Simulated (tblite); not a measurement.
Run report: GaH$_{3}$SO, frequency calculation

GaH$_{3}$SO, computed with GFN2-xTB, R-SCC (tblite 0.8.0).

The geometry was optimised with GFN2-xTB.

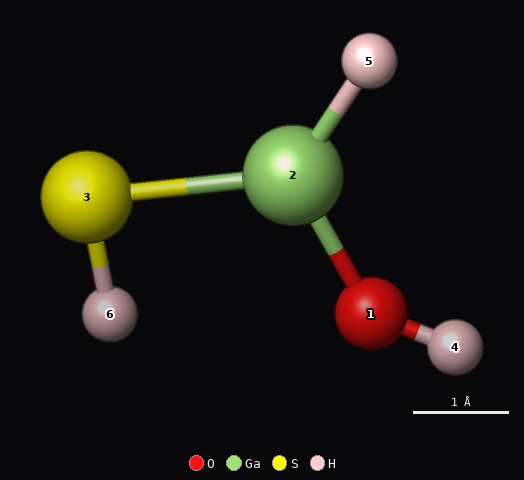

The structure as given in the input (ball-and-stick view, seen at a tilt; atoms are numbered from 1 in the order of the input). Sticks mark near contacts.

### Key numbers

```tsv
quantity	value
outcome	converged
total energy	−10.103634 hartree
largest force	0.002 eV/Å
zero-point energy	0.025740 hartree
dipole moment	2.58 D
wavenumbers, lowest and highest	151 and 3679 cm⁻¹
hardware	1 thread of Intel Xeon (Emerald Rapids), 64 GiB of memory available, shared host
wall time	1.1 s
peak memory	0.12 GiB
```

### Input (xtb_job.py)
```python
# GFN2-xTB harmonic vibrations with ASE
import json
import numpy as np
from ase.io import read
from tblite.ase import TBLite
from ase.units import kcal, mol as mol_
from ase.units import Debye
from ase.vibrations import Infrared
from ase.thermochemistry import IdealGasThermo

molecule = read("input.xyz")
start = molecule.get_positions()

molecule.calc = TBLite(
    method="GFN2-xTB",
    charge=0,
    multiplicity=1,
    accuracy=0.01,
    verbosity=0,
)
print(f"E: {molecule.get_potential_energy() / (kcal / mol_):.6f} kcal/mol")
print(f"Dipole: {np.linalg.norm(molecule.get_dipole_moment()) / Debye:.4f} D")
for a, q in zip(molecule, molecule.get_charges()):
    print(f"{a.symbol}{a.index + 1} {q:+.4f}")
vib = Infrared(molecule, delta=0.005, nfree=2)
vib.run()
vib.summary()
nvib = 3 * len(molecule) - 6
keep = np.sort(np.argsort(np.abs(vib.get_energies()))[-nvib:])  # drop translations and rotations, keep imaginary modes
hnu = vib.get_energies()[keep]
thermo = IdealGasThermo(vib_energies=hnu, potentialenergy=molecule.get_potential_energy(), atoms=molecule, geometry="nonlinear",
                        symmetrynumber=1, spin=0.0, ignore_imag_modes=True)
G = thermo.get_gibbs_energy(temperature=700.0, pressure=100000.0)
H, S = thermo.get_enthalpy(700.0, verbose=False), thermo.get_entropy(700.0, 100000.0, verbose=False)
json.dump(dict(energy=molecule.get_potential_energy(), forces=molecule.get_forces().tolist(), dipole=molecule.get_dipole_moment().tolist(), charges=molecule.get_charges().tolist(),
               symbols=molecule.get_chemical_symbols(), start=start.tolist(), final=molecule.positions.tolist(), hnu=[[e.real, e.imag] for e in hnu], G=G, H=H, S=S, zpe=thermo.get_ZPE_correction(), intensities=vib.intensities[keep].tolist()), open("results.json", "w"))
```

### File input.xyz
```
6

O     -0.737125    -1.043249     0.352913
Ga    -0.274336     0.622295     0.426745
S      1.914829     0.807222     0.207267
H     -1.520731    -1.583501     0.395236
H     -1.354621     1.713029     0.621139
H      1.971985    -0.515795     0.101034
```

Launched with:
```bash
python xtb_job.py
```

### The program's output
```
E: -6340.126370 kcal/mol
Dipole: 2.5763 D
O1 -0.4671
Ga2 +0.1559
S3 -0.2293
H4 +0.3203
H5 +0.0010
H6 +0.2192
-------------------------------------
 Mode    Frequency        Intensity
  #    meV     cm^-1   (D/Å)^2 amu^-1
-------------------------------------
  0    0.3i      2.8i     0.0386
  1    0.3i      2.5i     0.0423
  2    0.0i      0.0i     0.0000
  3    0.0i      0.0i     0.0000
  4    0.0       0.0      0.0000
  5    0.5       4.1      0.0016
  6   18.7     150.9      0.1639
  7   22.3     180.0      0.9892
  8   43.3     348.8      0.3305
  9   43.4     349.9      3.9480
 10   46.0     370.9      0.4630
 11   49.5     399.6      2.9753
 12   64.1     516.9      3.8630
 13   72.0     580.5      0.9485
 14   80.6     650.1      1.8019
 15  207.0    1669.3     11.5916
 16  297.8    2402.2      1.3972
 17  456.2    3679.4      0.5363
-------------------------------------
Zero-point energy: 0.701 eV
Static dipole moment: 2.576 D
Maximum force on atom in `equilibrium`: 0.0019 eV/Å

Enthalpy components at T = 700.00 K:
===============================
Enthalpy components at T = 700.00 K:
===============================
E_pot               -274.934 eV
E_ZPE                  0.700 eV
Cv_trans (0->T)        0.090 eV
Cv_rot (0->T)          0.090 eV
Cv_vib (0->T)          0.366 eV
-------------------------------
U                   -273.686 eV
===============================
(C_v -> C_p)           0.060 eV
-------------------------------
H                   -273.626 eV
===============================

Entropy components at T = 700.00 K and P = 100000.0 Pa:
=================================================
{"":15s}{"S":13s}     {"T*S:13s}
S_trans (1 bar)    0.0019318 eV/K        1.352 eV
S_rot              0.0012061 eV/K        0.844 eV
S_elec             0.0000000 eV/K        0.000 eV
S_vib              0.0010548 eV/K        0.738 eV
S (1 bar -> P)    -0.0000000 eV/K       -0.000 eV
-------------------------------------------------
S                  0.0041927 eV/K        2.935 eV
=================================================

Free energy components at T = 700.00 K and P = 100000.0 Pa:
=======================
    H       -273.626 eV
 -T*S         -2.935 eV
-----------------------
    G       -276.561 eV
=======================
```

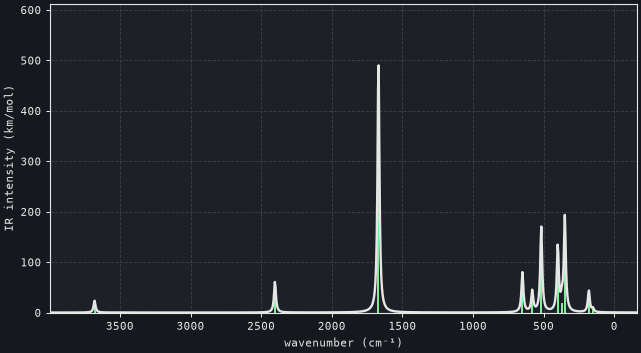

Harmonic infrared spectrum, unscaled: sticks (degenerate modes added up, dark ones marked on the axis) with a Lorentzian envelope of 16 cm⁻¹ full width, scaled to the tallest stick. 12 modes from 151 to 3679 cm⁻¹, none imaginary. The strongest line is at 1669 cm⁻¹ (490 km/mol). All modes, in cm⁻¹ (km/mol): 151 (6.9), 180 (42), 349 (14.0), 350 (167), 371 (19.6), 400 (126), 517 (163), 580 (40), 650 (76), 1669 (490), 2402 (59), 3679 (23).

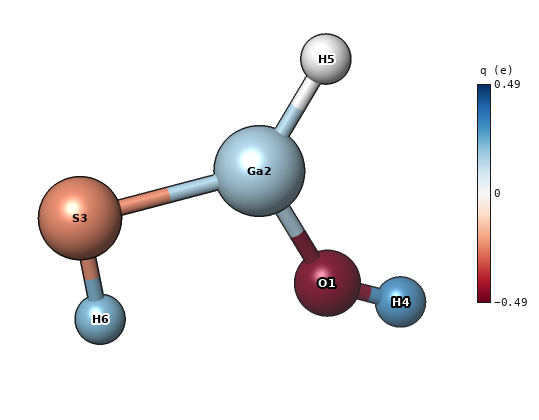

Mulliken charges, as the colour of each atom (ball-and-stick view, seen at a tilt; atoms are numbered from 1 in the order of the input). By element: O −0.47, Ga +0.16, S −0.23 and H 0.00 to +0.32 e.
